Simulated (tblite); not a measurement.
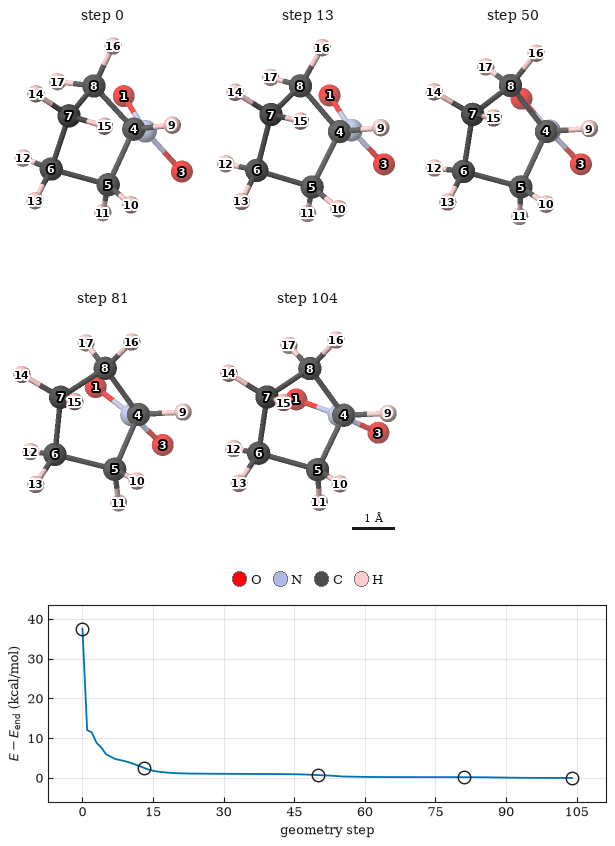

Frames of a relaxation of C$_{5}$H$_{9}$NO$_{2}$, marked on the history of the run. Style: ball-and-stick. Shown from a free direction.

Theory: GFN2-xTB geometry optimisation, gas phase in tblite 0.8.0. 

What happens along the run?

Answer. The atom that moves furthest after the best rigid fit is an O atom (0.94 Å). Largest moves by element: O 0.94 Å, H 0.79 Å, C 0.33 Å, N 0.29 Å. Among the contacts that change: N–O 1.412 → 1.209 Å, C–N 1.428 → 1.482 Å, N–O 1.258 → 1.206 Å, C–C 1.484 → 1.533 Å. Bond angles that change, for instance: C–C–H 102.5° → 109.6°, C–C–C 99.0° → 106.0°, N–C–H 112.5° → 105.7°. Among other motions, torsion angles change about C–C by about 35°, C–N by about 35°, C–C by about 30°. After 104 geometry steps the energy has fallen by 37.6 kcal/mol. From step 0 to 13: an H atom moves most (0.29 Å), energy −35.0 kcal/mol. From step 13 to 50: H atoms move most (0.37 Å), energy −1.85 kcal/mol. From step 50 to 81: an O atom moves most (0.43 Å), energy −0.53 kcal/mol. From step 81 to 104: an O atom moves most (0.39 Å), energy −0.19 kcal/mol.

Time and hardware: the GFN2-xTB geometry optimisation behind this (17 atoms in its input) needed 0.47 s of wall time on one thread of Arm Neoverse V2, with a peak memory of 0.18 GiB. The host was shared with other jobs, which can slow a run.
